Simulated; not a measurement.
## 1T-HgI2 monolayer in a perpendicular field

Wanted: the out-of-plane response of the 1T-HgI2 monolayer. A positive field points along +c.

Program: an electronic-structure code. Level of theory: plane-wave DFT, PBEsol-D3(BJ), built-in PAW, in the first sound run; inputs show where later runs differ. Results are calculated unless marked as measured.

**1. The structure**

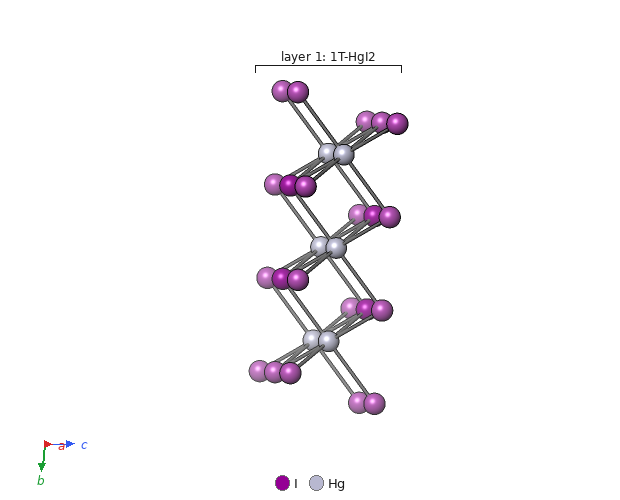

The starting structure, seen from the side, with the c axis across the page (iodine purple, mercury light grey). 1×2×1 cells are drawn. Some periodic images of atoms are drawn too.

The cell holds 3 atoms: 2 I and 1 Hg. Cell: a = 3.708 Å, b = 3.708 Å, c = 37.371 Å, α = 90.0°, β = 90.0°, γ = 120.0°. Vacuum lies along c.

**2. Relaxing the slab**

The starting cell is a guess, so the in-plane lattice and the atoms are relaxed first, with the slab cut off from its images along the normal.

File input.yaml:

```yaml
crystal:
  lattice:
    - [3.707964, 0.0, 0.0]
    - [-1.853982, 3.2111910203, 0.0]
    - [0.0, 0.0, 37.3710547087]
  atoms:
    - { symbol: I, position: [0.6666666667, 0.3333333333, 0.4575733849] }
    - { symbol: Hg, position: [0.0, 0.0, 0.5] }
    - { symbol: I, position: [0.3333333333, 0.6666666667, 0.5424266151] }
  periodic: [true, true, false]
kpoints:
  mp_grid: { grid: [12, 12, 1] }
hamiltonian:
  xc: pbesol
  dispersion: d3bj
scf:
  occupations: { method: fermi_dirac, width: 0.05 }
  convergence: { dr2_threshold: 1.0e-09 }
relax:
  f_tol: 0.004
  max_steps: 90
  cell: {}
output:
  write_potential: true
  write_density: true
  volumetric_format: npy
```

On the command line:

```console
> dft run input.yaml --threads 4 --pin off --max-ram 6144MiB --backend cpu --events-out ev --progress --plain --runs-dir out
```

Numbers of over 12 decimals in the logs are rounded to 6 here.

The program printed:

```text
Warning: relax.cell: scf.convergence.dr2_threshold = 1e-9 eV is looser than the 1.72933904621e-10 eV advised for a relaxation that steers and ends on the stress (1e-10 eV for each atom of the cell: 3, times the square of relax.cell.stress_2d_tol = 0.05 N/m over 13.2 Å (the atoms' height at the walk's start and 5 Å past either face), 3.796e-2 GPa, over a crystal's default 0.05). What an SCF threshold leaves in a stress goes as its square root, and in the free energy as the threshold itself, and one threshold admits the most on a small cell: [figures from the program's tests cut] Set scf.convergence.dr2_threshold to 1.72933904621e-10 eV or tighter. [rest of the remark cut]
Engine: dft, aarch64-unknown-linux-gnu
Pseudopotentials: kind: paw
Pseudopotential: I, paw, valence charge 17, recommended cutoff 420 eV (normal), I.paw
Pseudopotential: Hg, paw, valence charge 20, recommended cutoff 420 eV (normal), Hg.paw
Functional definition: PBEsol
  exchange = pbesol_x
  correlation = pbesol_c
Crystal: 3 atoms, lattice volume = 444.976 Å³
Basis set: ecut = 420 eV, 8741 PW (Γ), exchange–correlation on 50×50×500 points (8 copies of the dense FFT grid, shifted against one another)
Bands: 33, of which v1, the nominal top of the filled ones, is band 27 counted from 1 (26 counted from 0)
Symmetry: 12 space group operations
Space group: P-3m1 (ITA 164), of the structure as read, at distance tolerance 7.6e-5 Å
k-points: 19 of 144
Non-local potential: I, projectors of the file, l = 0: 2, l = 1: 2, l = 2: 2, l = 3: 2
Non-local potential: Hg, projectors of the file, l = 0: 3, l = 1: 2, l = 2: 2, l = 3: 1
PAW form: soft (Blöchl's): semilocal exchange-correlation on the pseudo side does not see the compensation charge
PAW frozen core: I, regenerated for the run's functional, and the local potential with it (the file was generated under x = pbe(κ = 0.804, μ = 0.219515), c = pbe(β = 0.066725))
PAW frozen core: Hg, regenerated for the run's functional, and the local potential with it (the file was generated under x = pbe(κ = 0.804, μ = 0.219515), c = pbe(β = 0.066725))
PAW one-centre angular grid: I, 590 points (default); XC on 64 Gauss nodes
PAW one-centre angular grid: Hg, 590 points (default); XC on 64 Gauss nodes
Initial density: superposition of atomic densities (neutral atoms: chi_scale 0, normalization atom), corrected by the library's trained network
Initial wavefunctions: pseudopotential atomic-orbital guess
Functional: x = pbesol(κ = 0.804, μ = 0.123457), c = pbesol(β = 0.046)
SCF iter   1: F=—  HF=-28531.930556 eV  |F-HF|=—  |Δ(HF+E_count)|=         —  Δρ=1.54e-3  dr2=1.44e-2  ethr=1.77e-3  ⟨swp⟩=21.9  Hψ=5484  notcnv=0  defer=9
preconditioner: auto → Resta (q_TF=auto, 1.920 Å⁻¹)  ε∞=1.6  [insulator: Δε(μ)=0.928 eV  Ē_g=11.799 eV  σ=0.050 eV  W_gap=1.00  n_scr=22 (ndim 8)  ℏωp=9.0 eV  f_vac=0.805  D(μ)=0.00/eV (n_scr^D=0)  ε∞_Penn≈1.6  vacuum switching on, ρ_ref=1.0e-2 e/Å³]
SCF iter   2: F=—  HF=-28531.931483 eV  |F-HF|=—  |Δ(HF+E_count)|=   9.28e-4  Δρ=6.82e-4  dr2=1.44e-3  ethr=2.67e-5  ⟨swp⟩=3.8  Hψ=1730  notcnv=0  defer=26
SCF iter   3: F=—  HF=-28531.931768 eV  |F-HF|=—  |Δ(HF+E_count)|=   2.85e-4  Δρ=2.64e-4  dr2=3.71e-4  ethr=2.67e-6  ⟨swp⟩=3.7  Hψ=1411  notcnv=0  defer=26
SCF iter   4: F=—  HF=-28531.931860 eV  |F-HF|=—  |Δ(HF+E_count)|=   9.18e-5  Δρ=8.93e-5  dr2=3.41e-5  ethr=6.87e-7  ⟨swp⟩=3.9  Hψ=1380  notcnv=0  defer=26
SCF iter   5: F=—  HF=-28531.931888 eV  |F-HF|=—  |Δ(HF+E_count)|=   2.78e-5  Δρ=2.91e-5  dr2=3.45e-6  ethr=6.31e-8  ⟨swp⟩=4.1  Hψ=1502  notcnv=0  defer=26
SCF iter   6: F=—  HF=-28531.931855 eV  |F-HF|=—  |Δ(HF+E_count)|=   3.26e-5  Δρ=5.74e-6  dr2=1.02e-7  ethr=6.38e-9  ⟨swp⟩=3.1  Hψ=1222  notcnv=0  defer=27
SCF iter   7: F=—  HF=-28531.931856 eV  |F-HF|=—  |Δ(HF+E_count)|=   3.10e-7  Δρ=2.55e-6  dr2=2.31e-8  ethr=1.89e-10  ⟨swp⟩=3.7  Hψ=1476  notcnv=0  defer=27
SCF iter   8: F=-28531.931856 eV  HF=-28531.931856 eV  |F-HF|=3.97e-9  |Δ(HF+E_count)|=   7.84e-9  Δρ=4.26e-7  dr2=5.47e-10  ethr=1.85e-12  ⟨swp⟩=11.5  Hψ=5392  notcnv=0
SCF 1 converged in 8 iterations: F = -28531.931856 eV  dr2 = 5.47e-10
  greatest PAW one-centre occupation: 1.000 electrons in one spin orbital (limit 2), on the Hg atom at site 1 (counted from 0), in its partial waves of l = 0
relax step   1: F+E_penalty+E_count = -28531.93185568 eV  Δ(F+E_penalty+E_count) = +0.000e0 eV  max|allowed force component| = 4.036e0 eV/Å  Δτ_max = 0.0000 Å  P = +19.069 N/m  Ω = 444.976 Å³  fix = [c, alpha, beta]  reactions: c +0.000 N/m  (8 SCF iters, accepted)
Crystal: 3 atoms, lattice volume = 455.566 Å³
Basis set: ecut = 420 eV, 8969 PW (Γ), exchange–correlation on 50×50×500 points (8 copies of the dense FFT grid, shifted against one another)
Initial density: handed on by an earlier stage of this run
Initial wavefunctions: those handed on with the density
iter 1 solved again at ethr=4.40e-5 eV; its pass at ethr=3.10e-3 eV (dr2=2.38e-2 eV) is discarded
SCF iter   1: F=—  HF=-28533.201708 eV  |F-HF|=—  |Δ(HF+E_count)|=         —  Δρ=3.13e-3  dr2=2.45e-2  ethr=4.40e-5  ⟨swp⟩=4.1  Hψ=5115  notcnv=0
preconditioner: auto → Resta (q_TF=auto, 1.912 Å⁻¹)  ε∞=1.6  [insulator: Δε(μ)=0.703 eV  Ē_g=11.235 eV  σ=0.050 eV  W_gap=1.00  n_scr=22 (ndim 8)  ℏωp=8.9 eV  f_vac=0.795  D(μ)=0.00/eV (n_scr^D=0)  ε∞_Penn≈1.6  vacuum switching on, ρ_ref=9.2e-3 e/Å³]
SCF iter   2: F=—  HF=-28533.195885 eV  |F-HF|=—  |Δ(HF+E_count)|=   5.82e-3  Δρ=1.48e-3  dr2=4.33e-3  ethr=4.40e-5  ⟨swp⟩=3.2  Hψ=1127  notcnv=0  defer=1
SCF iter   3: F=—  HF=-28533.195643 eV  |F-HF|=—  |Δ(HF+E_count)|=   2.42e-4  Δρ=4.93e-4  dr2=1.85e-3  ethr=8.01e-6  ⟨swp⟩=3.0  Hψ=1105  notcnv=0  defer=2
SCF iter   4: F=—  HF=-28533.195332 eV  |F-HF|=—  |Δ(HF+E_count)|=   3.11e-4  Δρ=1.52e-4  dr2=8.60e-5  ethr=3.42e-6  ⟨swp⟩=3.3  Hψ=1164  notcnv=0  defer=2
SCF iter   5: F=—  HF=-28533.195336 eV  |F-HF|=—  |Δ(HF+E_count)|=   4.75e-6  Δρ=4.68e-5  dr2=6.68e-6  ethr=1.59e-7  ⟨swp⟩=3.8  Hψ=1299  notcnv=0  defer=2
SCF iter   6: F=—  HF=-28533.195351 eV  |F-HF|=—  |Δ(HF+E_count)|=   1.45e-5  Δρ=6.91e-6  dr2=1.28e-7  ethr=1.24e-8  ⟨swp⟩=3.1  Hψ=1072  notcnv=0  defer=2
SCF iter   7: F=—  HF=-28533.195312 eV  |F-HF|=—  |Δ(HF+E_count)|=   3.92e-5  Δρ=1.48e-6  dr2=9.54e-9  ethr=2.37e-10  ⟨swp⟩=4.0  Hψ=1539  notcnv=0  defer=3
SCF iter   8: F=-28533.195312 eV  HF=-28533.195312 eV  |F-HF|=3.35e-9  |Δ(HF+E_count)|=   2.08e-8  Δρ=3.68e-7  dr2=6.16e-10  ethr=1.85e-12  ⟨swp⟩=12.6  Hψ=4728  notcnv=0
SCF 2 converged in 8 iterations: F = -28533.195312 eV  dr2 = 6.16e-10
[...]
relax step   7: F+E_penalty+E_count = -28533.90946221 eV  Δ(F+E_penalty+E_count) = -1.175e-2 eV  max|allowed force component| = 2.824e-3 eV/Å  Δτ_max = 0.0000 Å  P = +0.254 N/m  Ω = 559.901 Å³  fix = [c, alpha, beta]  reactions: c +0.000 N/m  stress off target by 2.54e-1 N/m on what of the cell is left free  SCF on the basis re-selected at this cell (its energy is not comparable with the rows above)  (7 SCF iters)
relax step   8: F+E_penalty+E_count = -28533.91068486 eV  Δ(F+E_penalty+E_count) = -1.223e-3 eV  max|allowed force component| = 1.522e-3 eV/Å  Δτ_max = 0.0079 Å  P = +0.086 N/m  Ω = 564.792 Å³  energy of the carried Pulay correction = -1.528e-4 eV  fix = [c, alpha, beta]  reactions: c +0.000 N/m  (6 SCF iters, accepted)
relax step   9: F+E_penalty+E_count = -28533.91079359 eV  Δ(F+E_penalty+E_count) = -1.087e-4 eV  max|allowed force component| = 9.651e-3 eV/Å  Δτ_max = 0.0069 Å  P = +0.025 N/m  Ω = 567.472 Å³  energy of the carried Pulay correction = -2.365e-4 eV  fix = [c, alpha, beta]  reactions: c +0.000 N/m  (6 SCF iters, accepted)
relax step  10: F+E_penalty+E_count = -28533.91080777 eV  Δ(F+E_penalty+E_count) = -1.418e-5 eV  max|allowed force component| = 6.816e-5 eV/Å  Δτ_max = 0.0016 Å  P = +0.001 N/m  Ω = 567.604 Å³  energy of the carried Pulay correction = -2.406e-4 eV  fix = [c, alpha, beta]  reactions: c +0.000 N/m  (4 SCF iters, accepted)
iter 1 solved again at ethr=1.00e-6 eV; its pass at ethr=3.10e-3 eV (dr2=5.42e-4 eV) is discarded
SCF iter   1: F=—  HF=-28533.901178 eV  |F-HF|=—  |Δ(HF+E_count)|=         —  Δρ=1.54e-4  dr2=3.59e-6  ethr=1.00e-6  ⟨swp⟩=5.5  Hψ=7048  notcnv=0
preconditioner: auto → Resta (q_TF=auto, 1.843 Å⁻¹)  ε∞=1.6  [insulator: Δε(μ)=1.291 eV  Ē_g=10.500 eV  σ=0.050 eV  W_gap=1.00  n_scr=62 (ndim 8)  ℏωp=7.9 eV  f_vac=0.801  D(μ)=0.00/eV (n_scr^D=0)  ε∞_Penn≈1.6  vacuum switching on, ρ_ref=8.0e-3 e/Å³]
SCF iter   2: F=—  HF=-28533.907111 eV  |F-HF|=—  |Δ(HF+E_count)|=   5.93e-3  Δρ=7.71e-5  dr2=8.28e-7  ethr=6.65e-9  ⟨swp⟩=3.8  Hψ=1438  notcnv=0
SCF iter   3: F=—  HF=-28533.910592 eV  |F-HF|=—  |Δ(HF+E_count)|=   3.48e-3  Δρ=1.68e-5  dr2=2.19e-7  ethr=1.53e-9  ⟨swp⟩=4.2  Hψ=1357  notcnv=0
SCF iter   4: F=—  HF=-28533.910979 eV  |F-HF|=—  |Δ(HF+E_count)|=   3.86e-4  Δρ=4.53e-6  dr2=5.43e-8  ethr=4.06e-10  ⟨swp⟩=4.1  Hψ=1466  notcnv=0
SCF iter   5: F=—  HF=-28533.911025 eV  |F-HF|=—  |Δ(HF+E_count)|=   4.62e-5  Δρ=1.74e-6  dr2=4.17e-9  ethr=1.01e-10  ⟨swp⟩=3.3  Hψ=1222  notcnv=0  defer=3
iter 6 met the thresholds in force, and the SCF goes on: an eigenvalue changes by 48.14 meV, over its tolerance of 1.15 meV (output.eigenvalues, Limitations)
SCF iter   6: F=-28533.911042 eV  HF=-28533.911039 eV  |F-HF|=3.29e-6  |Δ(HF+E_count)|=   1.43e-5  Δρ=5.51e-7  dr2=4.44e-10  ethr=1.85e-12  ⟨swp⟩=29.7  Hψ=5669  notcnv=0
iter 7 met the thresholds in force, and the SCF goes on: an eigenvalue changes by 18.20 meV, over its tolerance of 1.02 meV (output.eigenvalues, Limitations)
SCF iter   7: F=-28533.911042 eV  HF=-28533.911042 eV  |F-HF|=3.02e-7  |Δ(HF+E_count)|=   2.99e-6  Δρ=1.04e-7  dr2=2.21e-11  ethr=1.00e-12  ⟨swp⟩=13.8  Hψ=4098  notcnv=0
Mixer restart at iter 7: flushing history
SCF iter   8: F=-28533.911042 eV  HF=-28533.911042 eV  |F-HF|=4.37e-11  |Δ(HF+E_count)|=   3.02e-7  Δρ=3.74e-8  dr2=5.30e-11  ethr=1.00e-12  ⟨swp⟩=11.6  Hψ=3563  notcnv=0
the search or the solves at the SCF's close seem to have found levels that the self-consistency loop had missed (the run counts 2). By its estimate they hold under 1e-12 electrons; where the run keeps them, the occupations were computed again with them
SCF 11 converged in 8 iterations: F = -28533.911042 eV  dr2 = 5.30e-11
relax step  11: F+E_penalty+E_count = -28533.91104238 eV  Δ(F+E_penalty+E_count) = -2.346e-4 eV  max|allowed force component| = 3.269e-5 eV/Å  Δτ_max = 0.0000 Å  P = -0.001 N/m  Ω = 567.604 Å³  fix = [c, alpha, beta]  reactions: c -0.000 N/m  stress off target by 6.97e-4 N/m on what of the cell is left free  SCF on the basis re-selected at this cell (its energy is not comparable with the rows above)  (8 SCF iters)
basis re-selected at this cell: Δ(F+E_penalty+E_count) = -2.346e-4 eV, ΔP = -0.002 N/m vs the last step (what re-selecting the basis moved, of the pressure what is left beyond the Pulay correction that the steps carried, after the strain that the cell walked since its last selection, with what the two solves' SCF thresholds leave and, on support functions, any second-order correction that the steps lacked; it is no m [...]
WARN: The output density's exchange-correlation potential varies sharply where the density is thin. Do not read a vacuum level from v_tot or v_xc, or from such a field of the output density. On a cell that repeats whose density bears no net charge and no dipole along the vacuum's axis use v_es (v_loc + v_h of the components); under efield.dipole_correction with no amplitude use v_es + v_field, which holds any externa [...]
SCF converged after 8 iterations
an eigenvalue changed by more than its tolerance at an iteration that met the thresholds in force, so the SCF went on 2 times, its first undamped step at iteration 7: the last check found none over its tolerance
Free energy (F): -28533.911042 eV
Harris-Foulkes:  -28533.911042 eV  (|F-HF|=4.37e-11)
Internal energy: -28533.911042 eV  (E = F + TS)
E sigma→0 (E₀):  -28533.911042 eV
Entropy (-TS):   -0.000000 eV (-0.000 meV/atom)
Fermi energy:    -5.250845 eV
--- Per-component energies (eV) ---
  E_band       = -1936.706196
  E_kinetic    = 981.187304
  E_local      = -139673.396927  (includes V_loc(G=0)·N_el)
  E_nonlocal   = -100.468869
  E_hartree    = 69323.808024
  E_xc         = -471.827414
  E_vxc        = -516.574537  (∫ρ·V_xc dr)
  E_paw        = -19272.801641  (= ΣΔE_a)
  E_vpaw       = -1275.071591  (= ΣTr[D̂ρ^β])
  E_aug_tail   = 0.000952  (compensation charges beyond the density's cutoff)
  E_ewald      = 60679.092832
  E_disp       = -0.658239  (pairwise vdW)
  E_core_change = 1.152935  (= ΣΔE_core)
  E_smearing   = -0.000000  (= −TS)
  E_closure    = -0.000000  (closes the sum)
  Σ components = -28533.911042   (vs F -28533.911042, Δ=0.00e0)
--- Forces (eV/Å), atoms counted from 1 ---
  atom   1  I     -0.00000000     0.00000000    -0.00003269
  atom   2  Hg    -0.00000000     0.00000000     0.00000000
  atom   3  I     -0.00000000    -0.00000000     0.00003269
  max |Σ_I F_I| component: 9.25e-18 eV/Å
--- 2D stress c σ (N/m, compression-positive) ---
       -0.000697       0.000000       0.000000
        0.000000      -0.000697       0.000000
        0.000000       0.000000      -0.000000
  P = ½ c Tr σ = -0.0007 N/m
--- Band table (eV; the first three rows and the last of 19) ---
  k-point 0: bands = [... 23 lower, -6.5466, -6.5466, -5.9099, -5.9099, -4.0008, -1.7351, -0.3591, -0.2873, ... 2 higher]
  k-point 1: bands = [... 23 lower, -6.8413, -6.6188, -6.1795, -5.9401, -3.8046, -1.4160, -0.4507, -0.2985, ... 2 higher]
  k-point 2: bands = [... 23 lower, -7.1723, -6.8186, -6.7106, -6.0066, -3.5923, -1.0807, -0.3984, -0.1278, ... 2 higher]
  k-point 18: bands = [... 23 lower, -8.5360, -8.4373, -6.6871, -6.6871, -4.0238, -0.2127, -0.2127, 1.3913, ... 2 higher]
  the weakly bound empty levels are not read free of the cell's end (no_gap_told)
--- Relaxed structure (9 steps of the walk, 9 accepted, 2 SCFs on fresh bases) ---
  F+E_penalty+E_count = -28533.91104238 eV   max|allowed force component| = 3.269e-5 eV/Å   (the final SCF, on the basis selected at the relaxed cell)
  cell:  # Å, volume = 567.6045 Å³
    - [4.187838, 0, 0]
    - [-2.093919, 3.626774, 0]
    - [0, 0, 37.3710547087]
  atoms:
    - { symbol: I, position: [0.666667, 0.333333, 0.453349] }
    - { symbol: Hg, position: [0, 0, 0.500000] }
    - { symbol: I, position: [0.333333, 0.666667, 0.546651] }
```

It took 56 s on 4 threads of Arm Neoverse V2, shared host; peak memory 1 GiB.

Relaxation path:

```csv
step,energy less that of the first step (eV),largest force component (eV/Å),volume (Å³)
1,0.0000,4.0361,444.98
2,-1.2635,1.4254,455.57
3,-1.7929,0.5149,500.42
4,-1.9522,0.1243,542.00
5,-1.9658,0.0176,558.15
6,-1.9659,0.0035,559.90
7*,-1.9776,0.0028,559.90
8,-1.9788,0.0015,564.79
9,-1.9789,0.0097,567.47
10,-1.9790,0.0001,567.60
11*,-1.9792,0.0000,567.60
```

Relaxation steps marked * repeat the geometry before them on a plane-wave basis chosen anew for their cell, so energy and pressure can jump there.

Forces are held to the 12 operations that the run works with; a distortion that breaks them can't arise in this run.

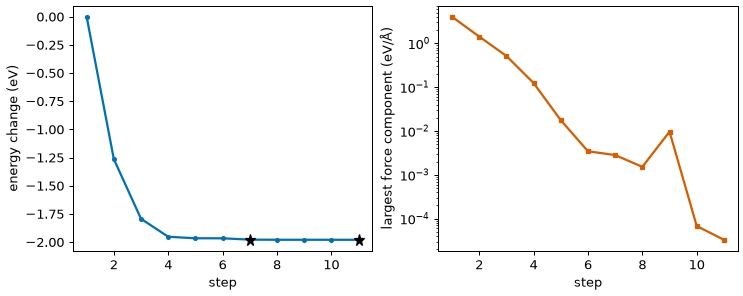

Energy and largest force along the relaxation. Stars mark steps on a basis chosen anew.

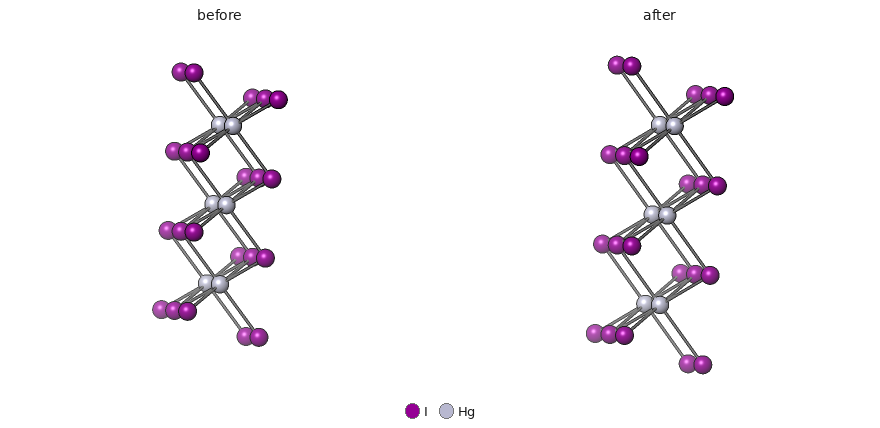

Before and after, at one scale.

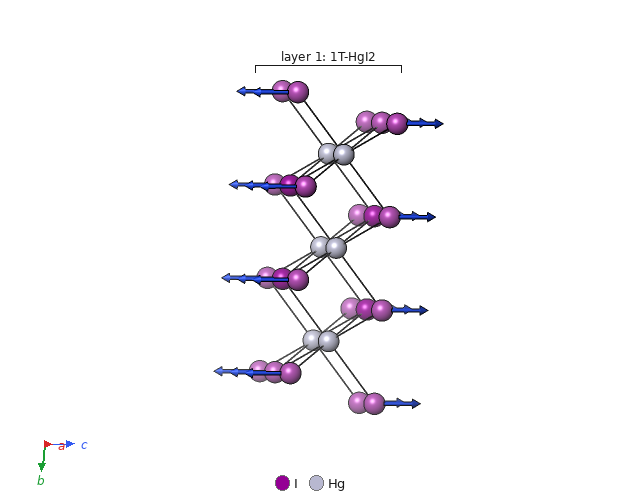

Displacements in the relaxation, exaggerated, measured against the changing cell; the longest in the cell stands for 0.16 Å. 1×2×1 cells are drawn. Some periodic images of atoms are drawn too.

```csv
cell as run,before,after,change
a (Å),3.708,4.188,+12.9 %
b (Å),3.708,4.188,+12.9 %
```

The atoms that moved most (Å, along periodic axes as changes of fractional coordinates times the final cell, across vacuum about the mean position):

```csv
atom,dx,dy,dz,length
I3,0.000,0.000,0.158,0.158
I1,0.000,0.000,-0.158,0.158
```

The relaxed structure:

```xyz
3
Lattice="4.1878 0.0000 0.0000 -2.0939 3.6268 0.0000 0.0000 0.0000 37.3711" Properties=species:S:1:pos:R:3
I     2.0939    1.2089   16.9421
Hg    0.0000    0.0000   18.6855
I     0.0000    2.4178   20.4289
```

The lattice constant a goes from 3.708 to 4.188 Å.

[end of part 1 of 3]

[Logs are printed without paths, hosts, clocks, repeated set-up lines and the standing remarks that a program may print on its own settings, such as how far it seeks lower states.]

[Hosts, paths, dates, database ids (printed as entryN), source tags and the programs' standing remarks are cut or masked in the printed files.]

[Maps of the electrostatic potential energy from the program leave out the sawtooth potential of an applied field or a dipole correction, so their vacuum need not be flat; planar profiles and work functions include it.]
